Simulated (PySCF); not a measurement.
# Cl$_{2}$O$_{2}$W, SMILES `O=[W](=O)(Cl)Cl`: electronic structure

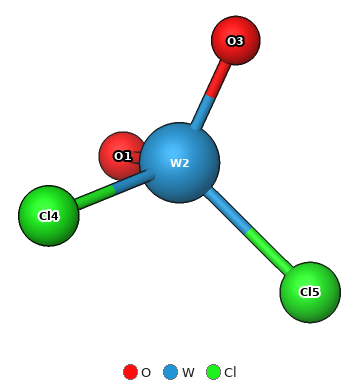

The molecule, with its atoms numbered as below. No frequency check shows the geometry to be a minimum.

Cartesian coordinates (Å):

```
O1       0.0005   -1.1443   -1.4081
W2       0.0000   -0.2365    0.0000
O3      -0.0005   -1.1443    1.4081
Cl4      1.7467    1.0533    0.0002
Cl5     -1.7467    1.0533   -0.0002
```

## 1. Bonding charge

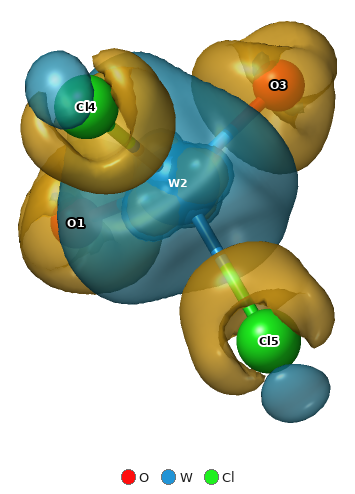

Deformation density (molecule less spherical, spin-averaged free atoms at the same positions), surfaces at ±0.04 e/Å³; yellow: gain, teal: loss.

PySCF calculation, PBE0/def2-SVP, gas phase; geometry: GFN2-xTB. Core potentials replace the inner electrons of W; spin–orbit coupling isn't included. This is a single-reference result, which may miss multireference character in this system.

**How much density has each bond gained at its critical point, relative to the free atoms?**

O1–W2 and W2–O3: +0.14 e/Å³ at the bond critical point (bond length 1.68 Å, Mayer order 2.1). W2–Cl4 and W2–Cl5: +0.07 e/Å³ at the bond critical point (bond length 2.17 Å, Mayer order 1.2). In all, 1.3 electrons gather in the regions of gain relative to the promolecule. A small or negative value marks a very polar bond, one between electron-rich atoms, whose free-atom densities already overlap strongly, a long bond to a heavier atom, or a closed-shell contact such as a hydrogen bond.

**Where do the Hirshfeld charges lie?**

The highest Hirshfeld charge is on W2 (+0.80 e), the lowest on O1 and O3 (−0.32 e).

## 2. Bond critical points

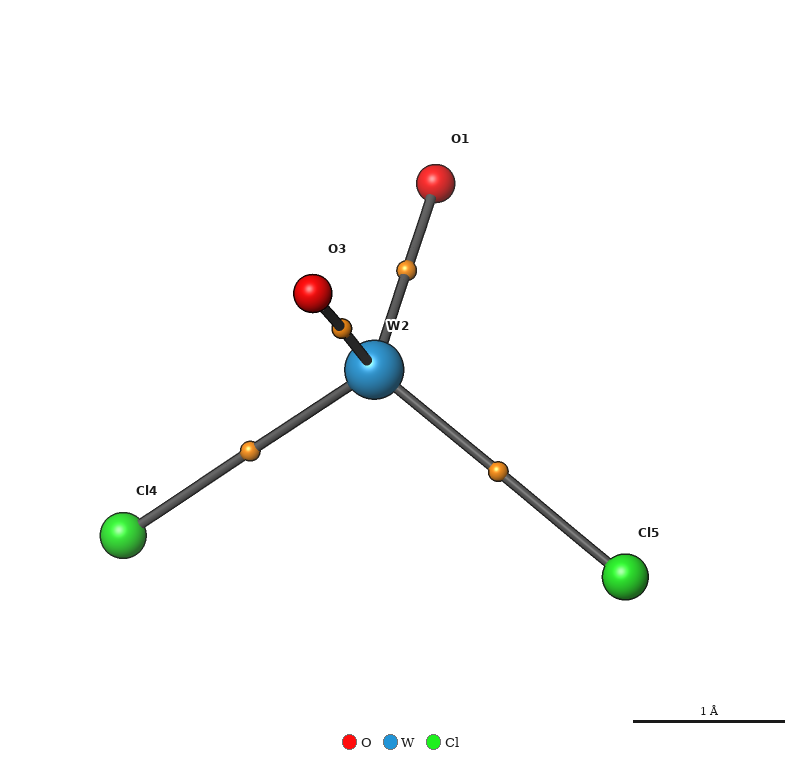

Molecular graph of the electron density (QTAIM): bond paths, bond critical points (orange), ring points (yellow, if any); weak paths are dashed.

**How many critical points of each kind are there, and does the count close?**

5 nuclei, 4 bond, 0 ring and 0 cage critical points: 5 − 4 + 0 − 0 = 1, as the Poincaré–Hopf relation requires.

**What does the calculation give at each kind of bond critical point?**

```csv
bond,length (Å),ρ (a.u.),∇²ρ (a.u.),ε,H (a.u.)
O1–W2 (2 alike),1.675,0.284,+0.89,0.02,−0.223
W2–Cl4 (2 alike),2.171,0.130,+0.28,0.03,−0.055
```

**What kind of interaction is W2–Cl4?**

Polar or intermediate (positive Laplacian, negative energy density H): ρ = 0.130, ∇²ρ = +0.28, H = −0.055 a.u.

## 3. Local ionisation energy

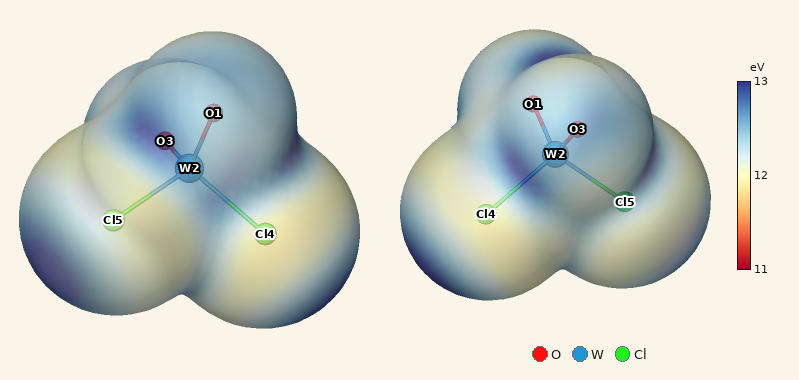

Average local ionisation energy on the surface of electron density 0.001 a.u. (back view left, front view right).

**Where are the most loosely bound electrons on this surface?**

The lowest value is 11.9 eV, 2.1 Å from Cl4, and at like points elsewhere. For comparison, the highest occupied orbital lies at −9.7 eV.

## 4. Excited states

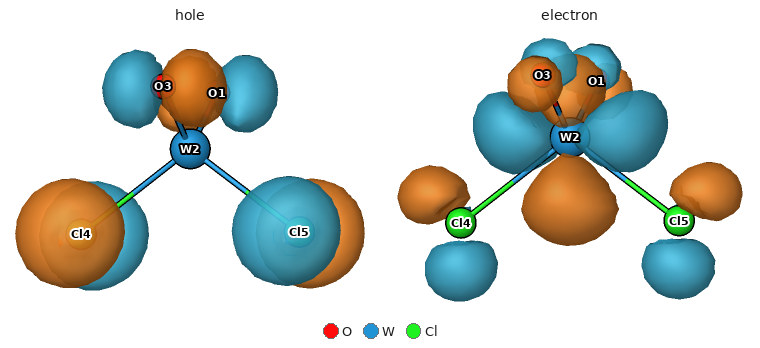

Leading natural transition orbital pair of S₂ (TDA singlet states); the surfaces enclose about 70 % of each orbital's density.

PySCF calculation, PBE0/def2-TZVP, gas phase; geometry: GFN2-xTB. Core potentials replace the inner electrons of W; spin–orbit coupling isn't included. This is a single-reference result, which may miss multireference character in this system. Without diffuse functions Rydberg states are missing, so the states' numbers hold for this basis only.

**What kind of excitation is it, and where does it lie?**

5.30 eV (234 nm), f = 0.000 (dark), ligand-to-metal charge transfer; the leading pair carries 100 %; hole on Cl4 and Cl5 (32 % each), O1 and O3 (14 % each) and W2 (8 %), electron on W2 (56 %), Cl4 and Cl5 (15 % each) and O1 and O3 (7 % each); their centroids lie 0.3 Å apart; S₃ lies within 0.1 eV of it. In canonical orbitals it is mainly HOMO−2 → LUMO (99 %). The HOMO–LUMO gap is 6.38 eV.

## 5. In an electric field

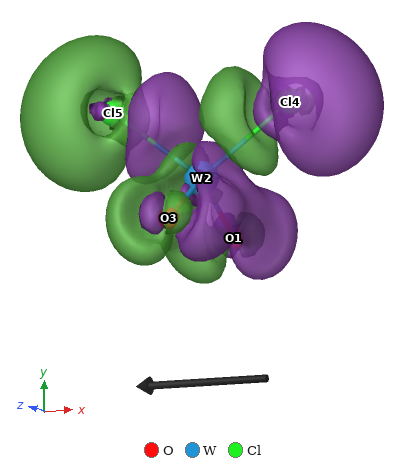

Change of the electron density in a uniform field of 0.26 V/Å along −x (arrow), surfaces at ±0.0015 e/Å³ (purple: gain, green: loss).

Computed with PySCF, TPSSh/def2-SVPD, geometry: GFN2-xTB. Core potentials replace the inner electrons of W; spin–orbit coupling isn't included. This is a single-reference result, which may miss multireference character in this system.

The field was applied in both directions; the picture shows the one opposite to the script's first.

**What dipole is induced, and what polarisability does it imply?**

The induced dipole is 0.96 D (along the field); α along this axis, from the fields in both directions, is 75 bohr³ (11.2 Å³).

## 6. Removing or adding an electron

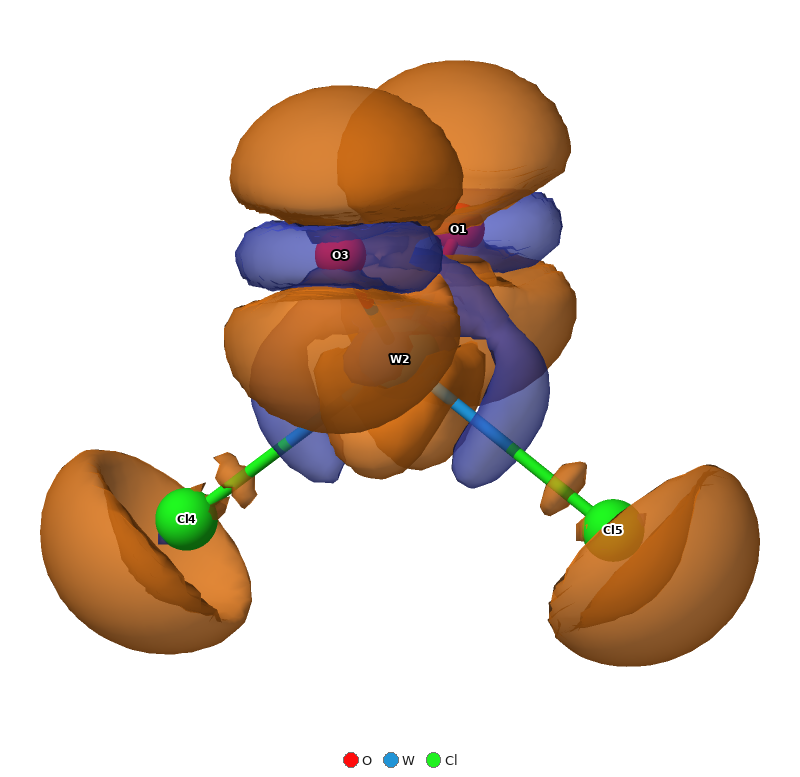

Fukui function f⁻ = ρ(N) − ρ(N−1) at fixed geometry, surfaces at ±0.02 e/Å³ (orange positive, blue negative).

Computed with PySCF, PBE0/def2-SVP, geometry: GFN2-xTB. Core potentials replace the inner electrons of W; spin–orbit coupling isn't included. This is a single-reference result, which may miss multireference character in this system.

**Which atoms respond most to the removal of an electron?**

f⁻ (Hirshfeld-condensed) is largest on O1 and O3 (0.25 each), W2 (0.17) and Cl4 and Cl5 (0.16 each); the vertical ionisation energy is 11.66 eV. Condensed values hint at sites of electrophilic attack but needn't mark the atom that reacts. Orbital relaxation makes it negative in places (0.28 e in all).

| atom | f⁻ | charge |
| --- | --- | --- |
| O1 | +0.25 | −0.32 |
| W2 | +0.17 | +0.80 |
| O3 | +0.25 | −0.32 |
| Cl4 | +0.16 | −0.08 |
| Cl5 | +0.16 | −0.08 |

## 7. Localised orbitals

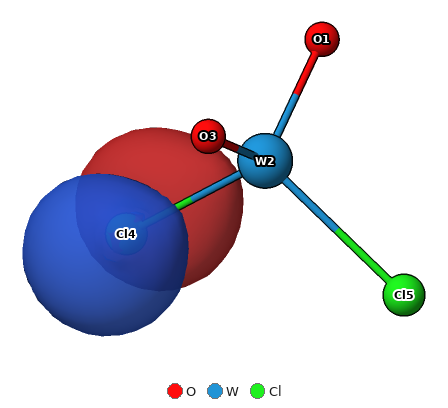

Pipek–Mezey orbitals, occupied; each surface holds about 70 % of the orbital's density. Energies are diagonal elements of the Fock matrix.

PySCF calculation, PBE0/def2-TZVP, gas phase; geometry: GFN2-xTB. Core potentials replace the inner electrons of W; spin–orbit coupling isn't included. This is a single-reference result, which may miss multireference character in this system.

**What does this orbital represent?**

Lone pair on Cl4 (p-type) (Cl4 98 %; −11.1 eV).

The PySCF runs shown took 9.7 s, 8.1 min, 71 s, 2.5 min and 23 s on 1 thread of Arm Neoverse V2 (shared host).
